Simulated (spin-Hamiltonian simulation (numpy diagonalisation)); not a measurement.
# Which parameter changed? EPR of a silicon-centred radical

Both are simulated powder spectra of a silicon-centred radical at 9.3 GHz, from spin Hamiltonians that differ in one respect. Spectrum 1 has spin S = 1/2; g⊥ = 2.0029 and g∥ = 2.0019; A⊥(²⁹Si) = −612 MHz and A∥(²⁹Si) = −784 MHz for the 4.7 % of Si atoms that are ²⁹Si.

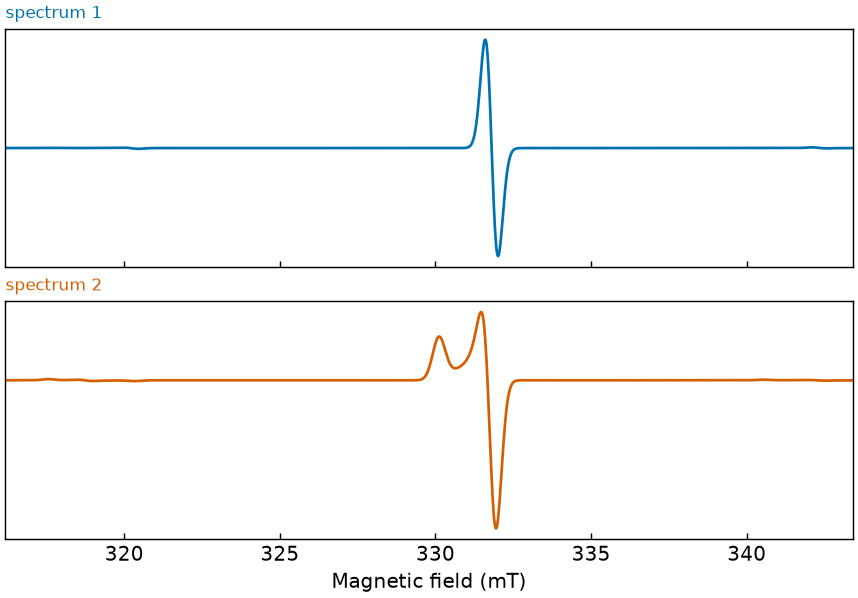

**Which parameter differs in spectrum 2?**

g along x went from 2.0029 to 2.0129. The spectrum alone wouldn't tell which axis was changed, because in spectrum 1 y has the same parameters as x. For crystallites with that axis along the field, this moves the resonance from 331.8 to 330.1 mT (hyperfine splitting left out). Signals of the other axes stay where they were.
